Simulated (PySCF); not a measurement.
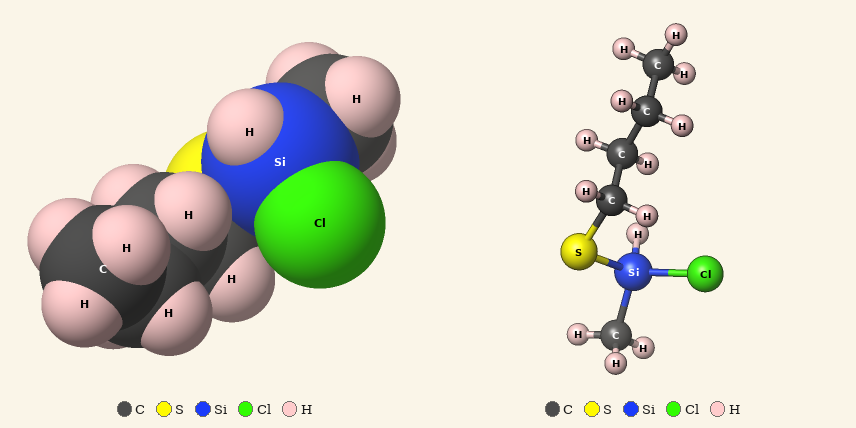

Both panels show the same species.

Question: Give the formula.

Answer: C₅H₁₃ClSSi, 21 atoms: 5 carbon, 13 hydrogen, 1 chlorine, 1 sulfur and 1 silicon.

Question: What is the point group of this geometry?

Answer: C1.

More results for the same structure follow; atom numbers are the same in all pictures, views and colours differ. The geometry was computed by an optimisation with PBE0-D3(BJ)/def2-SVP. No frequency run is at hand to confirm it as a minimum.

## Geometry

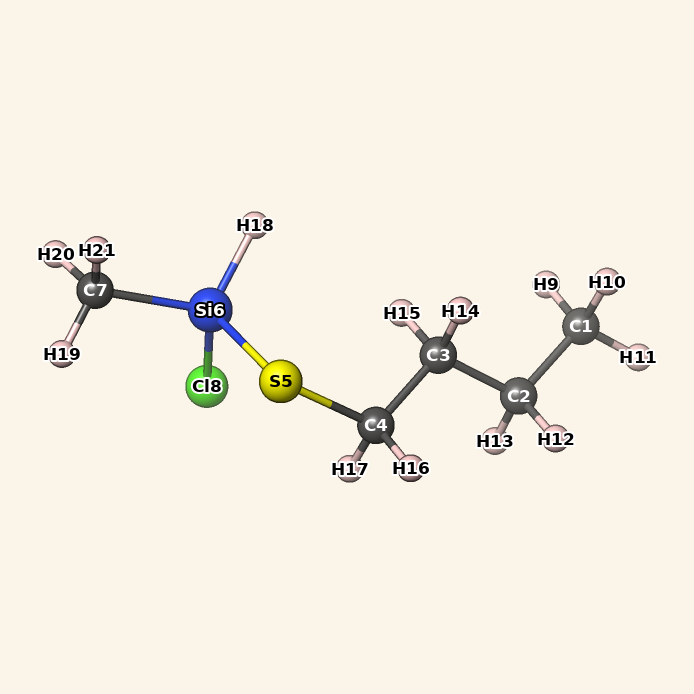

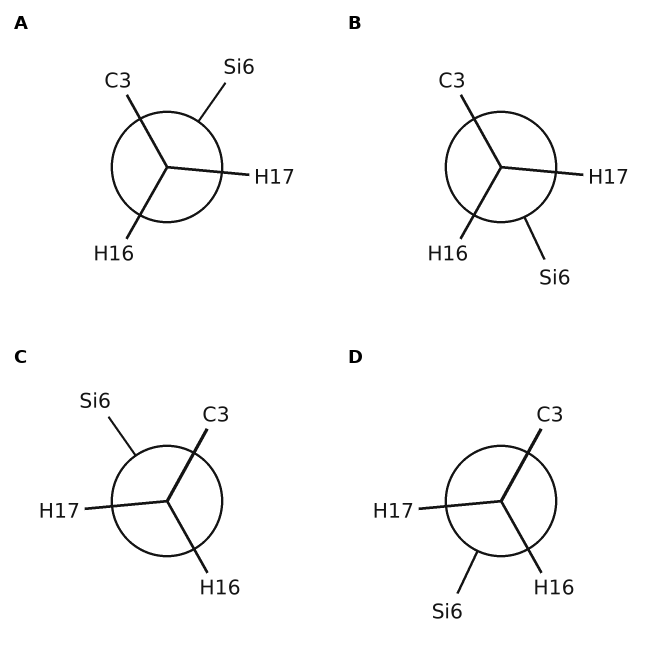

Depth is shown by fading: the farther an atom, the more it takes the colour of the background. Bonds that would overlap in a projection are set slightly apart. No frequency run is at hand to confirm it as a minimum.

Question: Which Newman projection shows the view along C4–S5, with C4 in front?

Answer: A. The torsion angle C3–C4–S5–Si6 is 64°, synclinal (gauche).

## Quadrupole coupling

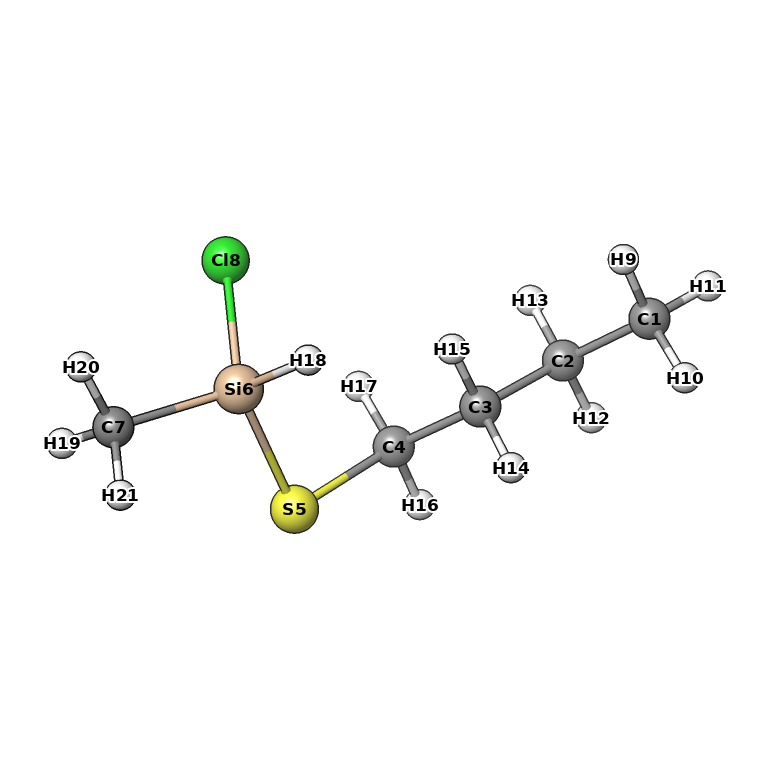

No frequency run is at hand to confirm it as a minimum. Electric field gradients from the ground-state density, PBE0/pcSseg-1 in acetone (IEF-PCM) (PySCF 2.14.0), non-relativistic apart from any core potentials.

Give the largest field-gradient component, the quadrupole coupling constant and the asymmetry for 33S at S5 (Q = −67.81 mb), 35Cl at Cl8 (Q = −81.7 mb), 2H at H9 (Q = 2.86 mb), 2H at H10 (Q = 2.86 mb).

| atom | V_zz (a.u.) | e²qQ/h (MHz) | η |
| --- | --- | --- | --- |
| S5 | −2.107 | 33.6 | 0.81 |
| Cl8 | 2.102 | −40.4 | 0.06 |
| H9 | 0.290 | 0.195 | 0.02 |
| H10 | 0.290 | 0.195 | 0.02 |

## NMR shielding

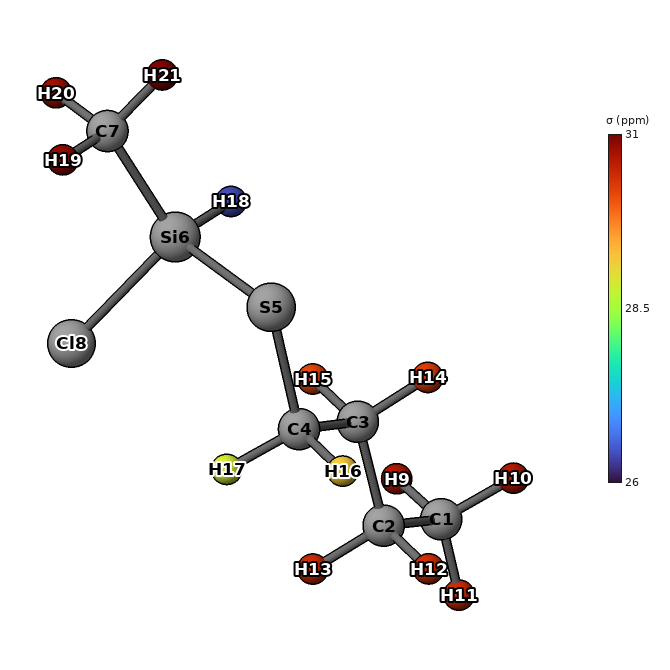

Atoms are coloured by their isotropic NMR shieldings (H only, the others grey). No frequency run is at hand to confirm it as a minimum. Properties computed with GIAO WP04/pcSseg-1 NMR shielding, non-relativistic, IEF-PCM chloroform (PySCF 2.14.0).

Question: Which H atom is the most shielded (lowest chemical shift)?

Answer: H21 (30.97 ppm).

Question: Which H atom is the least shielded (highest chemical shift)?

Answer: H18 (26.40 ppm).

Question: How wide is the range of H shifts?

Answer: 4.57 ppm.

List the isotropic NMR shieldings of the H atoms.

| atom | σ (ppm) |
| --- | --- |
| H9 | 30.65 |
| H10 | 30.65 |
| H11 | 30.43 |
| H12 | 30.41 |
| H13 | 30.43 |
| H14 | 30.26 |
| H15 | 30.18 |
| H16 | 29.21 |
| H17 | 28.89 |
| H18 | 26.40 |
| H19 | 30.85 |
| H20 | 30.78 |
| H21 | 30.97 |

## Charges

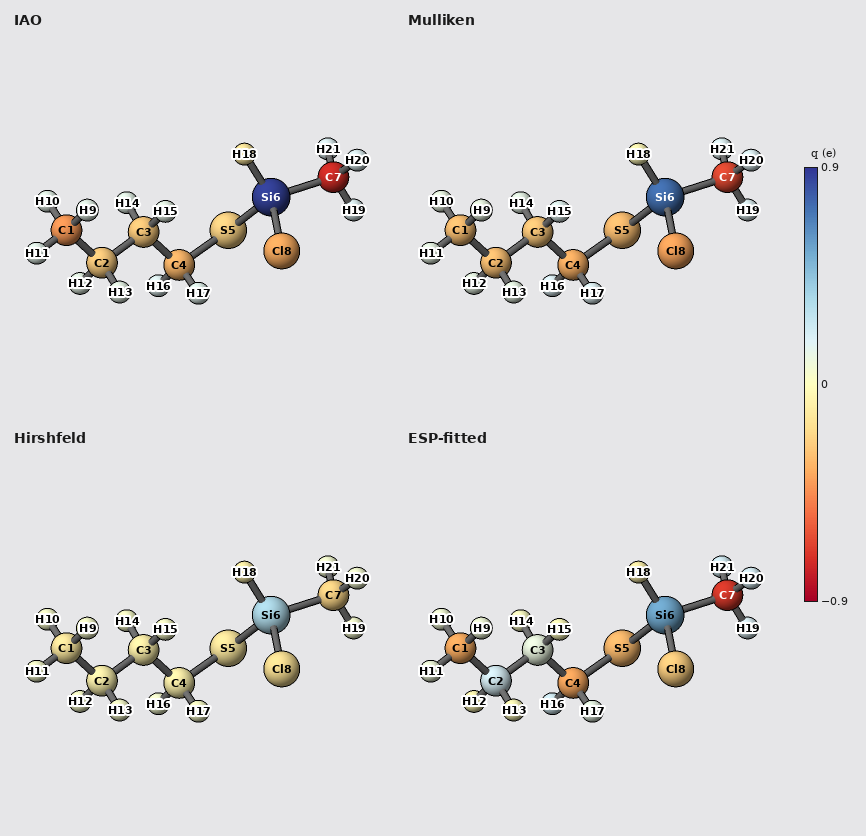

Atomic charges of one calculation by 4 schemes, on one colour scale. No frequency run is at hand to confirm it as a minimum. Method: PBE0/pcSseg-1 in acetone (IEF-PCM) (PySCF 2.14.0).

Question: On which atom do the schemes disagree most?

Answer: On Si6 (from 0.34 to 0.86 e); C7 (from −0.73 to −0.21 e).

List the charges (e), one line for each set of equivalent atoms.

```
atom    IAO  Mulliken  Hirshfeld  ESP-fitted
  C1  −0.41     −0.28      −0.11       −0.35
  C2  −0.24     −0.28      −0.06        0.21
  C3  −0.25     −0.26      −0.07        0.11
  C4  −0.32     −0.34      −0.06       −0.37
  S5  −0.21     −0.29      −0.11       −0.31
 Si6   0.86      0.73       0.34        0.55
  C7  −0.73     −0.63      −0.21       −0.69
 Cl8  −0.35     −0.37      −0.15       −0.23
  H9   0.14      0.12       0.04        0.08
 H10   0.14      0.12       0.04        0.08
 H11   0.14      0.12       0.04        0.09
 H12   0.13      0.13       0.04       −0.04
 H13   0.13      0.12       0.04       −0.02
 H14   0.14      0.13       0.03        0.02
 H15   0.13      0.16       0.03       −0.01
 H16   0.17      0.18       0.05        0.22
 H17   0.15      0.17       0.03        0.12
 H18  −0.12     −0.03      −0.07       −0.07
 H19   0.17      0.17       0.05        0.19
 H20   0.17      0.17       0.06        0.20
 H21   0.17      0.17       0.06        0.22
```

Mulliken values depend strongly on the basis set and can even reverse the polarity of a bond.

Wall times with 21 atoms in the input: WP04/pcSseg-1 NMR shielding, 40 s; PBE0/pcSseg-1 NMR shielding, 43 s; PBE0-D3(BJ)/def2-SVP geometry optimisation, 90 s. They ran on one thread (processor not recorded). Each time covers all that its run computed.
